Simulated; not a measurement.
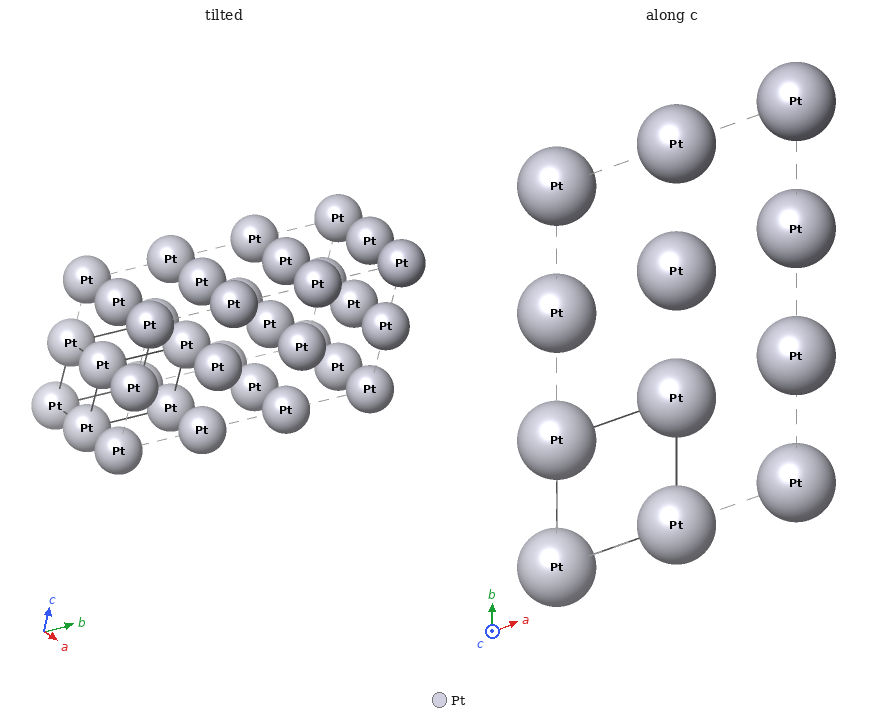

View slightly off an axis and along the c axis, drawn as a spheres-only model. The solid frame is a single simulation cell within a 2×3×2 block.

This input was run:
```yaml
crystal:
  lattice:
    - [0.0, 1.983473973, 1.983473973]
    - [1.983473973, 0.0, 1.983473973]
    - [1.983473973, 1.983473973, 0.0]
  atoms:
    - { symbol: Pt, position: [0.0, 0.0, 0.0] }
basis:
  ecutwfc: 420
  ecutrho_ratio: 4
kpoints:
  mp_grid: { grid: [10, 10, 10] }
hamiltonian:
  xc: hse06
scf:
  occupations: { method: gaussian, width: 0.05 }
output:
  forces: true
  stress: true
  eigenvalues: true
```

Run with DFT HSE06, scalar-relativistic, plane waves, PAW and these settings: a 420 eV plane-wave basis, a 10×10×10 sampling of the Brillouin zone, Gaussian smearing of 0.05 eV, no spin polarisation.

### Is the electronic structure metallic or gapped?

A metal: bands cross the Fermi level.

### How far is the cell from zero pressure?

The computed pressure is -7.2 GPa (stretched: it would shrink).

The structure was taken from the standard structure of this element. Earlier steps of the study may have refined or changed the cell and positions. It was run through an electronic-structure code as a DFT input.

At this level of theory the cell isn't at rest (stretched, at -7 GPa), so its distances can differ from those at equilibrium, the more so the softer the solid.

Cost: the HSE06 single point behind this needed 14 s of wall time on 4 threads (processor not recorded). The program was a development build.
